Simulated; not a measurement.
Run report: HfS2, geometry relaxation (part 1 of 2)

HfS2 (slab, 6 atoms in the cell), computed with DFT PBE+D3(BJ), scalar-relativistic, plane waves, PAW, PAW set soft_1, no spin polarisation.

The input holds or restrains some coordinates. Forces given for the steps count only the free coordinates. Figures and captions count atoms from 1; the log counts them from 0 in places.

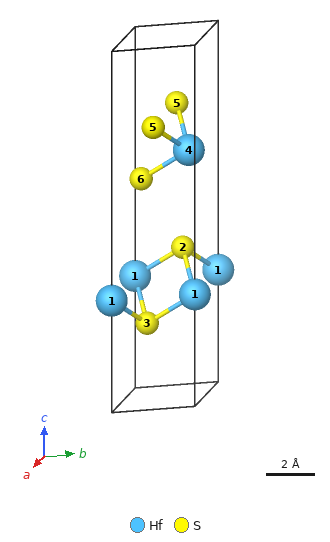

**Figure 1.** The input geometry (ball-and-stick view of the cell of the calculation, with the vacuum cut short, seen slightly off an axis; atoms are numbered from 1 in the order of the input). An atom can appear more than once, as a periodic image.

**The input**
```yaml
crystal:
  lattice:
    - [3.6184393595, 0.0, 0.0]
    - [-1.8092196798, 3.1336604074, 0.0]
    - [0.0, 0.0, 23.3221820864]
  atoms:
    - { symbol: Hf, position: [0.0, 0.0, 0.2553489224] }
    - { symbol: S, position: [0.3333333333, 0.6666666667, 0.3175719358] }
    - { symbol: S, position: [0.6666666667, 0.3333333333, 0.1929493554] }
    - { symbol: Hf, position: [-0.3333333333, 0.8333333333, 0.5156598596] }
    - { symbol: S, position: [0.0, 1.5, 0.578056751] }
    - { symbol: S, position: [0.3333333333, 1.1666666667, 0.4534375366] }
basis:
  ecutwfc: 420
kpoints:
  mp_grid: { grid: [9, 9, 1] }
hamiltonian:
  xc: pbe
  pseudopotentials: { kind: paw, paw: { folder: soft_1 } }
  dispersion: d3bj
scf:
  occupations: { method: gaussian, width: 0.05 }
output:
  forces: true
  eigenvalues: true
relax:
  adjacent_minimum: "off"
  f_tol: 0.003
  max_steps: 20
  constraints: [{ site: 2 }, { sites: [0, 1, 3, 4, 5], fix: xy }]
efield:
  axis: 3
  dipole_correction: true
  ramp_width: 0.04
```

Run on 1 thread of Arm Neoverse N1, 24 GiB of memory available, shared host.

Run as:
```bash
dft run input.yaml --threads 1 --pin off --max-ram 3072MiB --backend cpu --events-out ev --progress --plain --runs-dir out
```

**Output**
```
Engine: dft, aarch64-unknown-linux-gnu
Pseudopotentials: kind: paw
Pseudopotential: Hf, paw, valence charge 26, recommended cutoff 420 eV (normal), [file]
Pseudopotential: S, paw, valence charge 6, recommended cutoff 420 eV (normal), [file]
Functional definition: PBE
  parameter kappa = 0.804
  parameter beta = 0.06672455060314922
  exchange = pbe_x(kappa = kappa, mu = beta*pi^2/3)
  correlation = pbe_c(beta = beta)
Crystal: 6 atoms, lattice volume = 264.449 Å³
Basis set: ecut = 420 eV, 5093 PW (Γ), exchange–correlation on 50×50×320 points (8 copies of the dense FFT grid, shifted against one another)
Bands: 46, of which v1, the nominal top of the filled ones, is band 38 counted from 1 (37 counted from 0)
Symmetry: 2 space group operations
k-points: 25 of 81 (time reversal used)
Non-local potential: Hf, projectors of the file, l = 0: 3, l = 1: 2, l = 2: 2, l = 3: 3
Non-local potential: S, projectors of the file, l = 0: 2, l = 1: 2, l = 2: 1
PAW form: soft (Blöchl's): semilocal exchange-correlation on the pseudo side does not see the compensation charge
PAW one-centre angular grid: Hf, 590 points (default); XC on 64 Gauss nodes
PAW one-centre angular grid: S, 110 points (default); XC on 64 Gauss nodes
Initial density: superposition of atomic densities (neutral atoms: chi_scale 0, normalization atom)
Initial wavefunctions: pseudopotential atomic-orbital guess
Functional: x = pbe(κ = 0.804, μ = 0.2195149727645171), c = pbe(β = 0.06672455060314922)
SCF iter   1: F=—  HF=-35065.455541 eV  |F-HF|=—  |Δ(HF+E_count)|=         —  Δρ=3.79e-2  dr2=6.08e0  ethr=3.10e-3  p=0.000 e·Å  D=3.30e-6 V/Å  ΔV_dip=-0.00 eV  dr2_dipole=1.69e-8  V_vac-E_F(+/−)=6.76/6.76 eV  ⟨swp⟩=9.0  Hψ=5484  notcnv=0  defer=4
efield: sawtooth ramp at fractional position 0.8655 (placed from the atoms, in the widest stretch of the axis that holds none; the zero of the levels goes with the place), width 0.0400; the density the first Hamiltonian is built on has a dipole p = 0.000 e·Å; the dipole correction subtracts the counter field D = 3.30e-6 V/Å, which shifts the + side's vacuum level by -0.00 eV against the − side's; the planar-averaged density in the ramp window peaks in size at 5.8e-6 e/Å³
preconditioner: auto → Resta (q_TF=auto, 2.216 Å⁻¹)  ε∞=3.3  [insulator: Δε(μ)=2.070 eV  Ē_g=11.545 eV  σ=0.050 eV  W_gap=1.00  n_scr=58 (ndim 8)  ℏωp=17.7 eV  f_vac=0.483  D(μ)=0.00/eV (n_scr^D=0)  ε∞_Penn≈3.3  vacuum switching on, ρ_ref=9.7e-3 e/Å³]
SCF iter   2: F=—  HF=-35063.807288 eV  |F-HF|=—  |Δ(HF+E_count)|=    1.65e0  Δρ=1.52e-2  dr2=6.61e-1  ethr=3.10e-3  p=0.000 e·Å  D=2.32e-5 V/Å  ΔV_dip=-0.00 eV  dr2_dipole=2.32e-8  V_vac-E_F(+/−)=6.44/6.44 eV  ⟨swp⟩=3.6  Hψ=2484  notcnv=0  defer=60
SCF iter   3: F=—  HF=-35063.696418 eV  |F-HF|=—  |Δ(HF+E_count)|=   1.11e-1  Δρ=6.77e-3  dr2=1.04e-1  ethr=8.70e-4  p=-0.000 e·Å  D=-1.54e-5 V/Å  ΔV_dip=0.00 eV  dr2_dipole=4.67e-8  V_vac-E_F(+/−)=6.00/6.00 eV  ⟨swp⟩=2.1  Hψ=1944  notcnv=0  defer=60
SCF iter   4: F=—  HF=-35063.687406 eV  |F-HF|=—  |Δ(HF+E_count)|=   9.01e-3  Δρ=3.31e-3  dr2=1.88e-2  ethr=1.36e-4  p=0.000 e·Å  D=2.75e-5 V/Å  ΔV_dip=-0.00 eV  dr2_dipole=2.47e-8  V_vac-E_F(+/−)=5.89/5.90 eV  ⟨swp⟩=3.0  Hψ=2244  notcnv=0  defer=60
SCF iter   5: F=—  HF=-35063.689871 eV  |F-HF|=—  |Δ(HF+E_count)|=   2.47e-3  Δρ=6.82e-4  dr2=1.30e-3  ethr=2.48e-5  p=-0.000 e·Å  D=-1.30e-5 V/Å  ΔV_dip=0.00 eV  dr2_dipole=3.25e-8  V_vac-E_F(+/−)=5.80/5.80 eV  ⟨swp⟩=2.0  Hψ=1766  notcnv=0  defer=60
SCF iter   6: F=—  HF=-35063.689975 eV  |F-HF|=—  |Δ(HF+E_count)|=   1.04e-4  Δρ=2.04e-4  dr2=1.73e-4  ethr=1.71e-6  p=0.000 e·Å  D=2.62e-5 V/Å  ΔV_dip=-0.00 eV  dr2_dipole=2.32e-8  V_vac-E_F(+/−)=5.77/5.77 eV  ⟨swp⟩=2.2  Hψ=2024  notcnv=0  defer=60
SCF iter   7: F=—  HF=-35063.690102 eV  |F-HF|=—  |Δ(HF+E_count)|=   1.27e-4  Δρ=1.07e-4  dr2=1.16e-4  ethr=2.27e-7  p=-0.000 e·Å  D=-1.12e-5 V/Å  ΔV_dip=0.00 eV  dr2_dipole=3.11e-8  V_vac-E_F(+/−)=5.76/5.76 eV  ⟨swp⟩=2.3  Hψ=1896  notcnv=0  defer=60
SCF iter   8: F=—  HF=-35063.690114 eV  |F-HF|=—  |Δ(HF+E_count)|=   1.13e-5  Δρ=4.08e-5  dr2=1.76e-5  ethr=1.52e-7  p=0.000 e·Å  D=1.78e-5 V/Å  ΔV_dip=-0.00 eV  dr2_dipole=5.80e-9  V_vac-E_F(+/−)=5.76/5.76 eV  ⟨swp⟩=2.0  Hψ=1360  notcnv=0  defer=60
SCF iter   9: F=—  HF=-35063.690116 eV  |F-HF|=—  |Δ(HF+E_count)|=   2.65e-6  Δρ=8.93e-6  dr2=5.85e-7  ethr=2.31e-8  p=0.000 e·Å  D=6.85e-6 V/Å  ΔV_dip=-0.00 eV  dr2_dipole=2.19e-10  V_vac-E_F(+/−)=5.76/5.76 eV  ⟨swp⟩=2.4  Hψ=1801  notcnv=0  defer=60
SCF iter  10: F=-35063.690117 eV  HF=-35063.690117 eV  |F-HF|=1.32e-8  |Δ(HF+E_count)|=   2.61e-7  Δρ=2.18e-6  dr2=2.55e-8  ethr=2.96e-10  p=0.000 e·Å  D=1.70e-5 V/Å  ΔV_dip=-0.00 eV  dr2_dipole=5.03e-9  V_vac-E_F(+/−)=5.75/5.75 eV  ⟨swp⟩=15.9  Hψ=6325  notcnv=0
SCF 1 converged in 10 iterations: F = -35063.690117 eV  dr2 = 2.55e-8
  greatest PAW one-centre occupation: 0.999 electrons in one spin orbital (limit 2), on the Hf atom at site 3 (counted from 0), in its partial waves of l = 0
relax step   1: F+E_penalty+E_count = -35063.69011652 eV  Δ(F+E_penalty+E_count) = +0.000e0 eV  max|allowed force component| = 4.631e-2 eV/Å  Δτ_max = 0.0000 Å  (10 SCF iters, dr2 threshold 2.25e-7 eV, accepted)
Initial density: handed on by an earlier stage of this run
Initial wavefunctions: those handed on with the density
iter 1 solved again at ethr=1.74e-4 eV; its pass at ethr=3.10e-3 eV (dr2=1.33e-1 eV) is discarded
SCF iter   1: F=—  HF=-35063.705959 eV  |F-HF|=—  |Δ(HF+E_count)|=         —  Δρ=7.31e-3  dr2=1.33e-1  ethr=1.74e-4  p=0.000 e·Å  D=1.27e-5 V/Å  ΔV_dip=-0.00 eV  dr2_dipole=5.79e-3  V_vac-E_F(+/−)=5.75/5.75 eV  ⟨swp⟩=2.0  Hψ=4748  notcnv=0  defer=60
efield: sawtooth ramp at fractional position 0.8655 (handed on by an earlier solve), width 0.0400; the density the first Hamiltonian is built on has a dipole p = 0.000 e·Å; the dipole correction subtracts the counter field D = 1.27e-5 V/Å, which shifts the + side's vacuum level by -0.00 eV against the − side's; the planar-averaged density in the ramp window peaks in size at 1.8e-6 e/Å³
preconditioner: auto → Resta (q_TF=auto, 2.216 Å⁻¹)  ε∞=3.3  [insulator: Δε(μ)=1.073 eV  Ē_g=11.713 eV  σ=0.050 eV  W_gap=1.00  n_scr=58 (ndim 8)  ℏωp=17.7 eV  f_vac=0.499  D(μ)=0.00/eV (n_scr^D=0)  ε∞_Penn≈3.3  vacuum switching on, ρ_ref=9.9e-3 e/Å³]
SCF iter   2: F=—  HF=-35063.694319 eV  |F-HF|=—  |Δ(HF+E_count)|=   1.16e-2  Δρ=3.56e-3  dr2=3.95e-2  ethr=1.74e-4  p=0.020 e·Å  D=1.34e-2 V/Å  ΔV_dip=-0.31 eV  dr2_dipole=5.13e-3  V_vac-E_F(+/−)=5.51/5.83 eV  ⟨swp⟩=3.0  Hψ=1569  notcnv=0  defer=60
SCF iter   3: F=—  HF=-35063.692548 eV  |F-HF|=—  |Δ(HF+E_count)|=   1.77e-3  Δρ=2.26e-3  dr2=1.66e-2  ethr=5.20e-5  p=-0.003 e·Å  D=-1.86e-3 V/Å  ΔV_dip=0.04 eV  dr2_dipole=1.83e-3  V_vac-E_F(+/−)=5.78/5.74 eV  ⟨swp⟩=2.4  Hψ=1916  notcnv=0  defer=60
SCF iter   4: F=—  HF=-35063.691877 eV  |F-HF|=—  |Δ(HF+E_count)|=   6.70e-4  Δρ=3.41e-4  dr2=2.56e-4  ethr=2.19e-5  p=0.002 e·Å  D=1.31e-3 V/Å  ΔV_dip=-0.03 eV  dr2_dipole=3.09e-5  V_vac-E_F(+/−)=5.74/5.77 eV  ⟨swp⟩=2.0  Hψ=1656  notcnv=0  defer=60
SCF iter   5: F=—  HF=-35063.691989 eV  |F-HF|=—  |Δ(HF+E_count)|=   1.12e-4  Δρ=1.61e-4  dr2=2.46e-4  ethr=3.37e-7  p=-0.000 e·Å  D=-3.14e-4 V/Å  ΔV_dip=0.01 eV  dr2_dipole=5.25e-5  V_vac-E_F(+/−)=5.76/5.75 eV  ⟨swp⟩=2.9  Hψ=2072  notcnv=0  defer=60
SCF iter   6: F=—  HF=-35063.691963 eV  |F-HF|=—  |Δ(HF+E_count)|=   2.54e-5  Δρ=5.64e-5  dr2=1.06e-5  ethr=3.23e-7  p=0.001 e·Å  D=5.84e-4 V/Å  ΔV_dip=-0.01 eV  dr2_dipole=1.12e-6  V_vac-E_F(+/−)=5.75/5.77 eV  ⟨swp⟩=2.0  Hψ=1323  notcnv=0  defer=60
SCF iter   7: F=—  HF=-35063.692033 eV  |F-HF|=—  |Δ(HF+E_count)|=   7.02e-5  Δρ=1.72e-5  dr2=1.66e-6  ethr=1.40e-8  p=0.001 e·Å  D=4.18e-4 V/Å  ΔV_dip=-0.01 eV  dr2_dipole=3.42e-8  V_vac-E_F(+/−)=5.76/5.77 eV  ⟨swp⟩=2.2  Hψ=1652  notcnv=0  defer=60
iter 8 did not close the SCF: its close was put off until two iterations running show no level that it waits for move by more than its bar (scf_convergence_deferred on its scf_iter line)
SCF iter   8: F=-35063.692033 eV  HF=-35063.692033 eV  |F-HF|=1.97e-8  |Δ(HF+E_count)|=   8.93e-9  Δρ=6.19e-6  dr2=7.43e-8  ethr=1.76e-10  p=0.001 e·Å  D=4.31e-4 V/Å  ΔV_dip=-0.01 eV  dr2_dipole=3.76e-10  V_vac-E_F(+/−)=5.76/5.77 eV  ⟨swp⟩=13.1  Hψ=6868  notcnv=0
iter 9 did not close the SCF: its close was put off until two iterations running show no level that it waits for move by more than its bar (scf_convergence_deferred on its scf_iter line)
SCF iter   9: F=-35063.692033 eV  HF=-35063.692033 eV  |F-HF|=4.71e-9  |Δ(HF+E_count)|=   1.98e-8  Δρ=2.85e-6  dr2=1.73e-8  ethr=9.78e-11  p=0.001 e·Å  D=4.29e-4 V/Å  ΔV_dip=-0.01 eV  dr2_dipole=1.99e-10  V_vac-E_F(+/−)=5.76/5.77 eV  ⟨swp⟩=3.2  Hψ=4872  notcnv=0
SCF iter  10: F=-35063.692033 eV  HF=-35063.692033 eV  |F-HF|=1.52e-9  |Δ(HF+E_count)|=   7.13e-9  Δρ=1.05e-6  dr2=3.62e-9  ethr=2.27e-11  p=0.001 e·Å  D=4.29e-4 V/Å  ΔV_dip=-0.01 eV  dr2_dipole=2.59e-11  V_vac-E_F(+/−)=5.76/5.77 eV  ⟨swp⟩=2.9  Hψ=4176  notcnv=0
SCF 2 converged in 10 iterations: F = -35063.692033 eV  dr2 = 3.62e-9
  greatest PAW one-centre occupation: 0.999 electrons in one spin orbital (limit 2), on the Hf atom at site 0 (counted from 0), in its partial waves of l = 0
relax step   2: F+E_penalty+E_count = -35063.69203346 eV  Δ(F+E_penalty+E_count) = -1.917e-3 eV  max|allowed force component| = 1.177e-1 eV/Å  Δτ_max = 0.1743 Å  (10 SCF iters, dr2 threshold 1.34e-7 eV, accepted)
SCF iter   1: F=—  HF=-35063.694146 eV  |F-HF|=—  |Δ(HF+E_count)|=         —  Δρ=9.95e-4  dr2=3.02e-3  ethr=3.34e-5  p=0.001 e·Å  D=4.28e-4 V/Å  ΔV_dip=-0.01 eV  dr2_dipole=6.88e-5  V_vac-E_F(+/−)=5.76/5.77 eV  ⟨swp⟩=3.1  Hψ=2468  notcnv=0  defer=60
efield: sawtooth ramp at fractional position 0.8655 (handed on by an earlier solve), width 0.0400; the density the first Hamiltonian is built on has a dipole p = 0.001 e·Å; the dipole correction subtracts the counter field D = 4.28e-4 V/Å, which shifts the + side's vacuum level by -0.01 eV against the − side's; the planar-averaged density in the ramp window peaks in size at 3.7e-6 e/Å³
preconditioner: auto → Resta (q_TF=auto, 2.216 Å⁻¹)  ε∞=3.3  [insulator: Δε(μ)=1.080 eV  Ē_g=11.717 eV  σ=0.050 eV  W_gap=1.00  n_scr=58 (ndim 8)  ℏωp=17.7 eV  f_vac=0.500  D(μ)=0.00/eV (n_scr^D=0)  ε∞_Penn≈3.3  vacuum switching on, ρ_ref=1.0e-2 e/Å³]
SCF iter   2: F=—  HF=-35063.693766 eV  |F-HF|=—  |Δ(HF+E_count)|=   3.80e-4  Δρ=4.80e-4  dr2=7.31e-4  ethr=3.97e-6  p=-0.002 e·Å  D=-1.09e-3 V/Å  ΔV_dip=0.03 eV  dr2_dipole=3.93e-5  V_vac-E_F(+/−)=5.78/5.76 eV  ⟨swp⟩=2.0  Hψ=1626  notcnv=0  defer=60
SCF iter   3: F=—  HF=-35063.693753 eV  |F-HF|=—  |Δ(HF+E_count)|=   1.37e-5  Δρ=3.02e-4  dr2=2.89e-4  ethr=9.62e-7  p=0.000 e·Å  D=2.49e-4 V/Å  ΔV_dip=-0.01 eV  dr2_dipole=1.68e-5  V_vac-E_F(+/−)=5.75/5.76 eV  ⟨swp⟩=2.3  Hψ=1569  notcnv=0  defer=60
SCF iter   4: F=—  HF=-35063.693740 eV  |F-HF|=—  |Δ(HF+E_count)|=   1.23e-5  Δρ=5.88e-5  dr2=1.36e-5  ethr=3.80e-7  p=-0.000 e·Å  D=-2.12e-4 V/Å  ΔV_dip=0.00 eV  dr2_dipole=2.11e-6  V_vac-E_F(+/−)=5.76/5.76 eV  ⟨swp⟩=2.0  Hψ=1455  notcnv=0  defer=60
SCF iter   5: F=—  HF=-35063.693741 eV  |F-HF|=—  |Δ(HF+E_count)|=   3.15e-7  Δρ=2.33e-5  dr2=1.63e-6  ethr=1.79e-8  p=0.000 e·Å  D=5.08e-5 V/Å  ΔV_dip=-0.00 eV  dr2_dipole=3.69e-7  V_vac-E_F(+/−)=5.76/5.76 eV  ⟨swp⟩=2.7  Hψ=1807  notcnv=0  defer=60
SCF iter   6: F=-35063.693740 eV  HF=-35063.693741 eV  |F-HF|=5.17e-7  |Δ(HF+E_count)|=   1.98e-7  Δρ=1.02e-5  dr2=5.24e-7  ethr=1.14e-9  p=-0.000 e·Å  D=-5.02e-5 V/Å  ΔV_dip=0.00 eV  dr2_dipole=1.26e-7  V_vac-E_F(+/−)=5.76/5.76 eV  ⟨swp⟩=13.3  Hψ=6116  notcnv=0
SCF 3 converged in 6 iterations: F = -35063.693740 eV  dr2 = 5.24e-7
relax step   3: F+E_penalty+E_count = -35063.69374028 eV  Δ(F+E_penalty+E_count) = -1.707e-3 eV  max|allowed force component| = 3.415e-3 eV/Å  Δτ_max = 0.0249 Å  (6 SCF iters, dr2 threshold 8.65e-7 eV, accepted)
iter 1 solved again at ethr=6.86e-10 eV; its pass at ethr=3.10e-3 eV (dr2=5.21e-7 eV) is discarded
SCF iter   1: F=—  HF=-35063.693755 eV  |F-HF|=—  |Δ(HF+E_count)|=         —  Δρ=1.02e-5  dr2=5.23e-7  ethr=6.86e-10  p=-0.000 e·Å  D=-5.02e-5 V/Å  ΔV_dip=0.00 eV  dr2_dipole=1.26e-7  V_vac-E_F(+/−)=5.76/5.76 eV  ⟨swp⟩=1.0  Hψ=2900  notcnv=0
efield: sawtooth ramp at fractional position 0.8655 (handed on by an earlier solve), width 0.0400; the density the first Hamiltonian is built on has a dipole p = -0.000 e·Å; the dipole correction subtracts the counter field D = -5.02e-5 V/Å, which shifts the + side's vacuum level by +0.00 eV against the − side's; the planar-averaged density in the ramp window peaks in size at 3.8e-6 e/Å³
preconditioner: auto → Resta (q_TF=auto, 2.216 Å⁻¹)  ε∞=3.3  [insulator: Δε(μ)=1.084 eV  Ē_g=11.716 eV  σ=0.050 eV  W_gap=1.00  n_scr=58 (ndim 8)  ℏωp=17.7 eV  f_vac=0.499  D(μ)=0.00/eV (n_scr^D=0)  ε∞_Penn≈3.3  vacuum switching on, ρ_ref=1.0e-2 e/Å³]
SCF iter   2: F=—  HF=-35063.693741 eV  |F-HF|=—  |Δ(HF+E_count)|=   1.39e-5  Δρ=5.43e-6  dr2=1.80e-7  ethr=6.86e-10  p=0.000 e·Å  D=1.74e-5 V/Å  ΔV_dip=-0.00 eV  dr2_dipole=4.23e-8  V_vac-E_F(+/−)=5.76/5.76 eV  ⟨swp⟩=2.0  Hψ=1765  notcnv=0
SCF iter   3: F=—  HF=-35063.693741 eV  |F-HF|=—  |Δ(HF+E_count)|=   1.03e-8  Δρ=3.47e-6  dr2=1.79e-8  ethr=2.36e-10  p=-0.000 e·Å  D=-8.73e-6 V/Å  ΔV_dip=0.00 eV  dr2_dipole=8.06e-10  V_vac-E_F(+/−)=5.76/5.76 eV  ⟨swp⟩=2.0  Hψ=1307  notcnv=0
SCF iter   4: F=-35063.693741 eV  HF=-35063.693741 eV  |F-HF|=1.25e-9  |Δ(HF+E_count)|=   1.89e-8  Δρ=8.35e-7  dr2=2.67e-9  ethr=1.18e-11  p=-0.000 e·Å  D=-2.03e-7 V/Å  ΔV_dip=0.00 eV  dr2_dipole=3.87e-10  V_vac-E_F(+/−)=5.76/5.76 eV  ⟨swp⟩=5.6  Hψ=5049  notcnv=0
SCF 4 converged in 4 iterations: F = -35063.693741 eV  dr2 = 2.67e-9
relax step   4: F+E_penalty+E_count = -35063.69374079 eV  Δ(F+E_penalty+E_count) = -5.084e-7 eV  max|allowed force component| = 3.586e-3 eV/Å  Δτ_max = 0.0000 Å  (4 SCF iters, accepted)
```

Time and hardware: the PBE+D3(BJ) relaxation behind this (6 atoms in its input) needed 4.9 min (wall time) on one thread of Arm Neoverse N1. The machine was shared, and the program was a development build.
